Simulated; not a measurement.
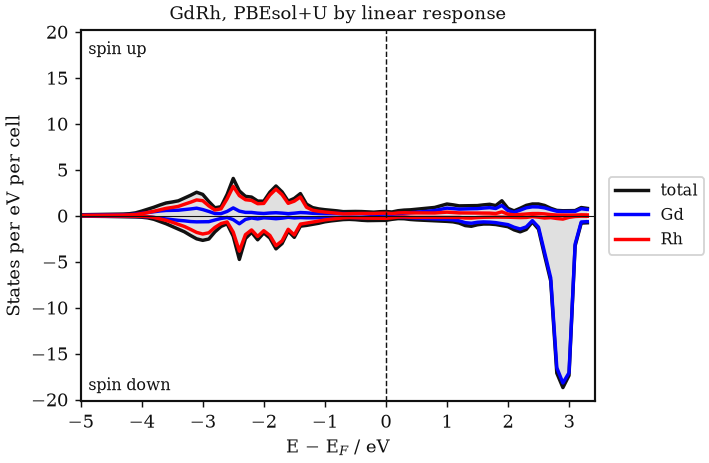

Density of states. Energies are counted from the Fermi level. The partial curves are projected on Löwdin-orthogonalised atomic shells. Spin-down states are drawn negative.

Calculation on GdRh, space group Pm-3m (No. 221), 2 atoms in the cell, CsCl type; a = 3.44 Å, b = 3.44 Å, c = 3.44 Å, α = 90.00°, β = 90.00°, γ = 90.00°.

Level of theory: DFT PBEsol+U by linear response, scalar-relativistic, plane waves, PAW, spin-polarised, 8×8×8 k mesh.

Question: What is the density of states at the Fermi level?

Answer: It is a metal. The density of states at the Fermi level is about 0.89 per eV and cell (mean within 0.25 eV), or 0.45 per atom.

Question: What carries the states at the Fermi level?

Answer: By projected weight, the states within 0.3 eV of the Fermi level are Rh (60 %) and Gd (40 %).

Question: How spin-polarised are the states at the Fermi level?

Answer: At the Fermi level spin up gives about 0.44 and spin down about 0.45 states per eV, a polarisation (up − down)/(up + down) of about 0.0.

Question: Is the cell magnetic? Give the net moment.

Answer: The two spin channels differ: the cell has a net moment of 7.3 μB, with spin up in the majority.

Spin-orbit coupling is left out, which matters for Gd.

The run behind this (2 atoms in its input) took 97 s on 4 threads of Arm Neoverse V2, with a peak memory of 0.62 GiB. Launch command: `dft run input.yaml --threads 4 --pin off --max-ram 6144MiB --backend cpu --events-out ev --progress --plain --runs-dir out`. The host was shared, and the program was a development build.
